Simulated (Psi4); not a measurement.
**SiH2S2: single-point calculation**

System: SiH2S2.
Method: MP2/def2-TZVP, RHF (Psi4 1.11).

The geometry comes from this level: PBE0-D4/def2-TZVP.

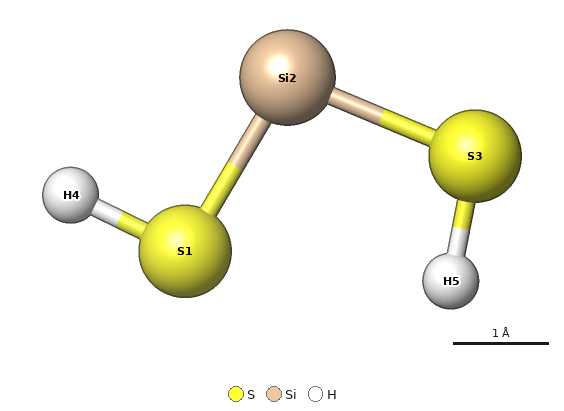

*The structure as given in the input (ball-and-stick view, seen on its broad side; atoms are numbered from 1 in the order of the input).*

## The input (calc.py)
```python
import psi4

psi4.set_memory('1600 MB')
psi4.set_num_threads(1)
psi4.core.set_output_file('psi4.out', False)

mol = psi4.geometry("""
0 1
S     -0.640700    -1.023800    -0.541200
Si    -0.655200     0.968900     0.237800
S      1.426500     1.117300     0.734200
H     -1.954700    -1.042200    -0.825100
H      1.874100    -0.093900     0.352900
units angstrom
symmetry c1
no_reorient
no_com
""")

options = {'basis': 'def2-TZVP', 'puream': True, 'e_convergence': 1e-09, 'd_convergence': 1e-08, 'scf_type': 'pk', 'num_frozen_docc': 15, 'mp2_type': 'conv'}
psi4.set_options(options)

energy_value, wavefunction = psi4.energy("mp2", return_wfn=True)
print('E =', round(energy_value, 9))
```

Command:
```bash
python calc.py
```

## What the program printed
```
=> Loading Basis Set <=

    Name: DEF2-TZVP
    Role: ORBITAL
    Keyword: BASIS

         ---------------------------------------------------------
                                   SCF
                              RHF Reference
                        1 Threads,   1525 MiB Core
         ---------------------------------------------------------

  ==> Geometry <==

    Molecular point group: c1
    Full point group: C1

    Geometry (in Angstrom), charge = 0, multiplicity = 1:

       Center              X                  Y                   Z               Mass
    ------------   -----------------  -----------------  -----------------  -----------------
         S           -0.640700000000    -1.023800000000    -0.541200000000    31.972071174400
         SI          -0.655200000000     0.968900000000     0.237800000000    27.976926534650
         S            1.426500000000     1.117300000000     0.734200000000    31.972071174400
         H           -1.954700000000    -1.042200000000    -0.825100000000     1.007825032230
         H            1.874100000000    -0.093900000000     0.352900000000     1.007825032230

  Running in c1 symmetry.

  Rotational constants: A =      0.38642  B =      0.09174  C =      0.07414 [cm^-1]
  Rotational constants: A =  11584.68986  B =   2750.41226  C =   2222.73139 [MHz]
  Nuclear repulsion =  175.698373892507874

  Charge       = 0
  Multiplicity = 1
  Electrons    = 48
  Nalpha       = 24
  Nbeta        = 24

  ==> Algorithm <==

  SCF Algorithm Type is PK.
  DIIS enabled.
  MOM disabled.
  Fractional occupation disabled.
  Guess Type is SAD.
  Energy threshold   = 1.00e-09
  Density threshold  = 1.00e-08
  Integral threshold = 1.00e-12

  ==> Primary Basis <==

  Basis Set: DEF2-TZVP
    Blend: DEF2-TZVP
    Number of shells: 47
    Number of basis functions: 123
    Number of Cartesian functions: 138
    Spherical Harmonics?: true
    Max angular momentum: 3

  ==> Integral Setup <==

  Using in-core PK algorithm.
   Calculation information:
      Number of atoms:                   5
      Number of AO shells:              47
      Number of primitives:             93
      Number of atomic orbitals:       138
      Number of basis functions:       123

      Integral cutoff                 1.00e-12
      Number of threads:                 1

  Performing in-core PK
  Using 58163502 doubles for integral storage.
  We computed 540290 shell quartets total.
  Whereas there are 636756 unique shell quartets.

  ==> DiskJK: Disk-Based J/K Matrices <==

    J tasked:                  Yes
    K tasked:                  Yes
    wK tasked:                  No
    Memory [MiB]:             1144
    Schwarz Cutoff:          1E-12

  Minimum eigenvalue in the overlap matrix is 3.5823453662E-03.
  Reciprocal condition number of the overlap matrix is 7.3678205679E-04.
    Using symmetric orthogonalization.

  ==> Pre-Iterations <==

  SCF Guess: Superposition of Atomic Densities via on-the-fly atomic UHF (no occupation information).

   -------------------------
    Irrep   Nso     Nmo
   -------------------------
     A        123     123
   -------------------------
    Total     123     123
   -------------------------

  ==> Iterations <==

                        Total Energy        Delta E     RMS |[F,P]|

   @RHF iter SAD: -1084.70147818441137   -1.08470e+03   0.00000e+00
   @RHF iter   1: -1085.16726256057950   -4.65784e-01   2.83245e-03 DIIS/ADIIS
   @RHF iter   2: -1085.21582483078510   -4.85623e-02   9.59890e-04 DIIS/ADIIS
   @RHF iter   3: -1085.22199303271827   -6.16820e-03   2.26741e-04 DIIS/ADIIS
   @RHF iter   4: -1085.22325932414105   -1.26629e-03   7.58304e-05 DIIS
   @RHF iter   5: -1085.22338372528770   -1.24401e-04   2.20971e-05 DIIS
   @RHF iter   6: -1085.22339619687068   -1.24716e-05   6.26734e-06 DIIS
   @RHF iter   7: -1085.22339749346111   -1.29659e-06   2.53278e-06 DIIS
   @RHF iter   8: -1085.22339768629240   -1.92831e-07   6.76488e-07 DIIS
   @RHF iter   9: -1085.22339770269173   -1.63993e-08   1.98145e-07 DIIS
   @RHF iter  10: -1085.22339770395183   -1.26010e-09   5.43921e-08 DIIS
   @RHF iter  11: -1085.22339770405483   -1.03000e-10   1.34959e-08 DIIS
   @RHF iter  12: -1085.22339770406052   -5.68434e-12   4.07978e-09 DIIS
  Energy and wave function converged.

  ==> Post-Iterations <==

    Orbital Energies [Eh]
    ---------------------

    Doubly Occupied:

       1A    -91.963825     2A    -91.959184     3A    -68.828963
       4A     -8.970333     5A     -8.965679     6A     -6.651410
       7A     -6.650645     8A     -6.650200     9A     -6.646891
      10A     -6.645948    11A     -6.645613    12A     -6.173460
      13A     -4.275173    14A     -4.275014    15A     -4.274378
      16A     -1.000510    17A     -0.958909    18A     -0.644732
      19A     -0.579477    20A     -0.514870    21A     -0.440908
      22A     -0.426771    23A     -0.380268    24A     -0.346164

    Virtual:

      25A      0.033077    26A      0.100382    27A      0.122029
      28A      0.144336    29A      0.177677    30A      0.271239
      31A      0.277986    32A      0.278484    33A      0.289344
      34A      0.310979    35A      0.337727    36A      0.339698
      37A      0.357153    38A      0.363971    39A      0.380474
      40A      0.403047    41A      0.428708    42A      0.434134
      43A      0.516804    44A      0.520424    45A      0.554858
      46A      0.566354    47A      0.597010    48A      0.624254
      49A      0.664401    50A      0.706767    51A      0.713462
      52A      0.729433    53A      0.735622    54A      0.780500
      55A      0.871540    56A      0.876597    57A      1.011110
      58A      1.032999    59A      1.167755    60A      1.168077
      61A      1.170467    62A      1.209965    63A      1.221240
      64A      1.265767    65A      1.318755    66A      1.328453
      67A      1.370058    68A      1.434152    69A      1.451576
      70A      1.493068    71A      1.502480    72A      1.631591
      73A      1.631657    74A      1.648513    75A      1.663941
      76A      1.714429    77A      1.772369    78A      1.774565
      79A      1.787663    80A      1.796201    81A      1.815745
      82A      1.842907    83A      1.848543    84A      1.874172
      85A      1.896749    86A      1.946569    87A      1.949260
      88A      1.962948    89A      2.040858    90A      2.054321
      91A      2.078425    92A      2.104475    93A      2.107509
      94A      2.152076    95A      2.166762    96A      2.184865
      97A      2.259924    98A      2.332153    99A      2.387804
     100A      2.400782   101A      2.409504   102A      2.453856
     103A      2.478578   104A      2.567452   105A      2.628941
     106A      2.646633   107A      2.850803   108A      2.952720
     109A      2.981094   110A      3.212123   111A      3.224347
     112A      6.577291   113A      6.762229   114A      6.830636
     115A      9.541000   116A      9.548885   117A      9.561572
     118A      9.627853   119A      9.680414   120A      9.869985
     121A     10.978913   122A     19.360773   123A     19.386345

    Final Occupation by Irrep:
              A
    DOCC [    24 ]
    NA   [    24 ]
    NB   [    24 ]

  @RHF Final Energy: -1085.22339770406052

   => Energetics <=

    Nuclear Repulsion Energy =            175.6983738925078740
    One-Electron Energy =               -1852.1048947139145184
    Two-Electron Energy =                 591.1831231173462129
    Total Energy =                      -1085.2233977040605168

Computation Completed

Properties will be evaluated at   0.000000,   0.000000,   0.000000 [a0]

Properties computed using the SCF density matrix

 Multipole Moments:

 ------------------------------------------------------------------------------------
     Multipole            Electronic (a.u.)      Nuclear  (a.u.)        Total (a.u.)
 ------------------------------------------------------------------------------------

 L = 1.  Multiply by 2.5417464519 to convert [e a0] to [Debye]
 Dipole X            :         -6.6119098            6.2727569           -0.3391529
 Dipole Y            :        -26.5571478           26.3134914           -0.2436564
 Dipole Z            :        -11.4015045           11.2344218           -0.1670827
 Magnitude           :                                                    0.4497886

 ------------------------------------------------------------------------------------

	total time  =         10 seconds =       0.17 minutes
 MINTS: Wrapper to libmints.

   Calculation information:
      Number of threads:                 1
      Number of atoms:                   5
      Number of AO shells:              47
      Number of SO shells:              47
      Number of primitives:             93
      Number of atomic orbitals:       138
      Number of basis functions:       123

      Number of irreps:                  1
      Integral cutoff                 1.00e-12
      Number of functions per irrep: [ 123 ]

 OEINTS: Overlap, kinetic, potential, dipole, and quadrupole integrals
         stored in file 35.

      Computing two-electron integrals...done
      Computed 25415921 non-zero two-electron integrals.
        Stored in file 33.

  Module OCC Options:
  ----------------------------------------------------------------------------
  ACTIVE                        => (empty)
  BASIS_RELATIVISTIC            => (empty)
  BENCH                         => (empty)
  CACHELEVEL                    => (empty)
  CCL_ENERGY                    => (empty)
  CC_MAXITER                    => (empty)
  CC_TYPE                       => (empty)
  CEPA_OS_SCALE                 => (empty)
  CEPA_SOS_SCALE                => (empty)
  CEPA_SS_SCALE                 => (empty)
  CEPA_TYPE                     => (empty)
  CI_TYPE                       => (empty)
  CUBEPROP_BASIS_FUNCTIONS      => (empty)
  CUBEPROP_FILEPATH             => (empty)
  CUBEPROP_ISOCONTOUR_THRESHOLD => (empty)
  CUBEPROP_ORBITALS             => (empty)
  CUBEPROP_TASKS                => (empty)
  CUBIC_BASIS_TOLERANCE         => (empty)
  CUBIC_BLOCK_MAX_POINTS        => (empty)
  CUBIC_GRID_OVERAGE            => (empty)
  CUBIC_GRID_SPACING            => (empty)
  CUTOFF                        => (empty)
  DDX                           => (empty)
  DEBUG                         => (empty)
  DERTYPE                       => (empty)
  DF_BASIS_CC                   => (empty)
  DIE_IF_NOT_CONVERGED          => (empty)
  DIIS_MAX_VECS                 => (empty)
  DIIS_MIN_VECS                 => (empty)
  DKH_ORDER                     => (empty)
  DOCC                          => (empty)
  DO_DIIS                       => (empty)
  DO_LEVEL_SHIFT                => (empty)
  DO_SCS                        => (empty)
  DO_SOS                        => (empty)
  E3_SCALE                      => (empty)
  EA_POLES                      => (empty)
  EKT_EA                        => (empty)
  EKT_IP                        => (empty)
  EP_EA_POLES                   => (empty)
  EP_IP_POLES                   => (empty)
  EP_MAXITER                    => (empty)
  EXTERNAL_POTENTIAL_SYMMETRY   => (empty)
  E_CONVERGENCE                 => 1e-09           !
  FREEZE_CORE                   => (empty)
  FREEZE_CORE_POLICY            => (empty)
  FROZEN_DOCC                   => (empty)
  FROZEN_UOCC                   => (empty)
  INTEGRAL_PACKAGE              => (empty)
  IP_POLES                      => (empty)
  LEVEL_SHIFT                   => (empty)
  LITERAL_CFOUR                 => (empty)
  LS_THC_BASIS_TOLERANCE        => (empty)
  LS_THC_DF                     => (empty)
  LS_THC_PRUNING_SCHEME         => (empty)
  LS_THC_RADIAL_POINTS          => (empty)
  LS_THC_SPHERICAL_POINTS       => (empty)
  LS_THC_S_EPSILON              => (empty)
  LS_THC_WEIGHTS_TOLERANCE      => (empty)
  MAT_NUM_COLUMN_PRINT          => (empty)
  MAX_MOGRAD_CONVERGENCE        => (empty)
  MAX_RADIAL_MOMENT             => (empty)
  MBIS_D_CONVERGENCE            => (empty)
  MBIS_MAXITER                  => (empty)
  MBIS_PRUNING_SCHEME           => (empty)
  MBIS_RADIAL_POINTS            => (empty)
  MBIS_SPHERICAL_POINTS         => (empty)
  MOGRAD_DAMPING                => (empty)
  MOLDEN_WITH_VIRTUAL           => (empty)
  MO_MAXITER                    => (empty)
  MO_READ                       => (empty)
  MO_STEP_MAX                   => (empty)
  MO_WRITE                      => (empty)
  MP2_OS_SCALE                  => (empty)
  MP2_SOS_SCALE                 => (empty)
  MP2_SOS_SCALE2                => (empty)
  MP2_SS_SCALE                  => (empty)
  MP2_TYPE                      => CONV            !
  MP_TYPE                       => (empty)
  NAT_ORBS                      => (empty)
  NUM_FROZEN_DOCC               => 15              !
  NUM_FROZEN_UOCC               => (empty)
  NUM_GPUS                      => (empty)
  OCC_ORBS_PRINT                => (empty)
  OEPROP                        => (empty)
  OPT_METHOD                    => (empty)
  ORBITAL_OPTIMIZER_PACKAGE     => (empty)
  ORB_OPT                       => FALSE           !
  ORB_RESP_SOLVER               => (empty)
  ORTH_TYPE                     => (empty)
  OS_SCALE                      => (empty)
  PARENT_SYMMETRY               => (empty)
  PCG_BETA_TYPE                 => (empty)
  PCG_CONVERGENCE               => (empty)
  PCG_MAXITER                   => (empty)
  PCM                           => (empty)
  PE                            => (empty)
  PRINT                         => (empty)
  PRINT_NOONS                   => (empty)
  PROPERTIES                    => (empty)
  PROPERTIES_ORIGIN             => (empty)
  PUREAM                        => TRUE            !
  QC_MODULE                     => (empty)
  RAS1                          => (empty)
  RAS2                          => (empty)
  RAS3                          => (empty)
  RAS4                          => (empty)
  RELATIVISTIC                  => (empty)
  RELAXED                       => (empty)
  REMP_A                        => (empty)
  RESTRICTED_DOCC               => (empty)
  RESTRICTED_UOCC               => (empty)
  RMS_MOGRAD_CONVERGENCE        => (empty)
  R_CONVERGENCE                 => (empty)
  SCF_TYPE                      => PK              !
  SCREENING                     => (empty)
  SCS_TYPE                      => (empty)
  SOCC                          => (empty)
  SOS_TYPE                      => (empty)
  SPIN_SCALE_TYPE               => NONE            !
  SS_SCALE                      => (empty)
  SYMMETRIZE                    => (empty)
  TPDM_ABCD_TYPE                => (empty)
  WFN                           => (empty)
  WFN_TYPE                      => OMP2            !
  WRITER_FILE_LABEL             => (empty)
  ZORA_BASIS_TOLERANCE          => (empty)
  ZORA_NR_DEBUG                 => (empty)
  ZORA_PRUNING_SCHEME           => (empty)
  ZORA_RADIAL_POINTS            => (empty)
  ZORA_SPHERICAL_POINTS         => (empty)

 ==============================================================================
 ==============================================================================
 ==============================================================================

                             MP2

 ==============================================================================
 ==============================================================================
 ==============================================================================

	MO spaces per irreps...

	IRREP   FC    OCC   VIR  FV
	==============================
	   A    15     9    99    0
	==============================

	Memory is   1600 MB
	Cost of iabc is    176 MB
	Cost of abcd is    728 MB
	Switching to the incore algorithm for iabc..
	Switching to the incore algorithm for abcd..

	Computing MP2 energy using SCF MOs (Canonical MP2)...
	==============================================================================
	Nuclear Repulsion Energy (a.u.)    :   175.69837389250787
	SCF Energy (a.u.)                  : -1085.22339770406052
	REF Energy (a.u.)                  : -1085.22339770406052
	Alpha-Alpha Contribution (a.u.)    :    -0.05150976433042
	Alpha-Beta Contribution (a.u.)     :    -0.33871131471860
	Beta-Beta Contribution (a.u.)      :    -0.05150976433042
	Scaled_SS Correlation Energy (a.u.):    -0.03433984288695
	Scaled_OS Correlation Energy (a.u.):    -0.40645357766232
	SCS-MP2 Total Energy (a.u.)        : -1085.66419112460972
	SOS-MP2 Total Energy (a.u.)        : -1085.62985128172295
	SCSN-MP2 Total Energy (a.u.)       : -1085.40471207450355
	SCS-MP2-VDW Total Energy (a.u.)    : -1085.70845795123091
	SOS-PI-MP2 Total Energy (a.u.)     : -1085.69759354466646
	MP2 Correlation Energy (a.u.)      :    -0.44173084337944
	MP2 Total Energy (a.u.)            : -1085.66512854743996
	==============================================================================

	total time  =         10 seconds =       0.17 minutes
```

## Standard output
```
E = -1085.665128547
```

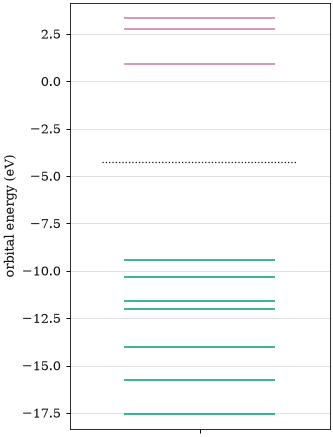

*Orbital energies near the frontier (SCF reference); the dotted line parts filled from empty levels, and levels within 0.02 eV of each other stand side by side.*

Highest filled −9.42 eV, lowest empty 0.90 eV, 10.32 eV apart.

## Summary

- outcome: converged
- total energy: −1085.665129 hartree
- SCF energy: −1085.223398 hartree
- MP2 energy: −1085.665129 hartree
- correlation energy: −0.441731 hartree
- basis functions: 123
- HOMO of the SCF reference: −9.42 eV
- LUMO of the SCF reference: 0.90 eV
- hardware: 1 thread of AMD EPYC 7571, 12 GiB of memory available, shared host
- wall time: 28 s
- peak memory: 0.99 GiB
